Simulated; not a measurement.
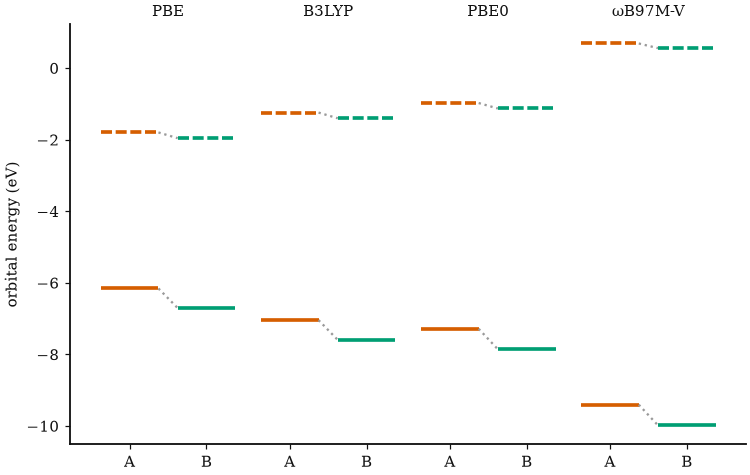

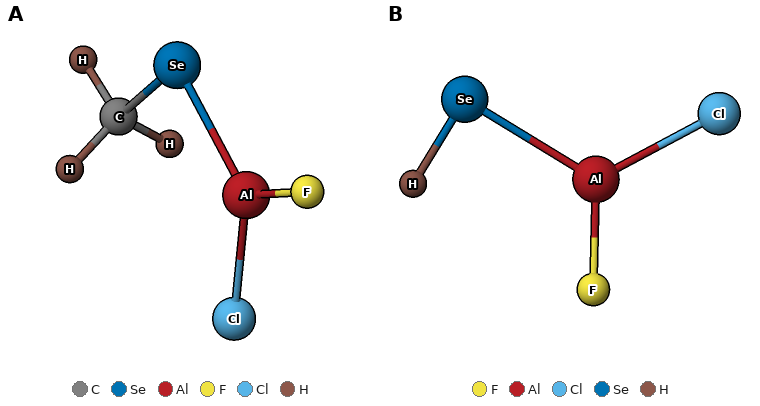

One change: A, CH₃AlClFSe (SMILES C[Se][Al]([F])[Cl]), becomes B, AlHSeClF (SMILES [F][Al]([Cl])[SeH]). CH₃ on Se is replaced by H. HOMO (solid) and LUMO (dashed) computed in def2-TZVPP at PBE0-D4/def2-TZVP geometries, both minima by their frequencies, gas phase. Empty levels above zero depend strongly on the basis.

**What does the change do to HOMO and LUMO?**

PBE: the HOMO falls by 0.55 eV, the LUMO falls by 0.16 eV, and the separation goes from 4.36 to 4.75 eV. B3LYP: the HOMO falls by 0.55 eV, the LUMO falls by 0.16 eV, and the separation goes from 5.80 to 6.19 eV. PBE0: the HOMO falls by 0.57 eV, the LUMO falls by 0.15 eV, and the separation goes from 6.31 to 6.73 eV. ωB97M-V: the HOMO falls by 0.58 eV, the LUMO falls by 0.13 eV, and the separation goes from 10.09 to 10.54 eV.

**Do the functionals agree on the effect?**

They agree on the direction for both levels; the HOMO shift lies between −0.58 and −0.55 eV and the LUMO shift between −0.16 and −0.13 eV, while the separations themselves differ by up to 5.8 eV between functionals.

Caveats: one conformer of each flexible molecule.
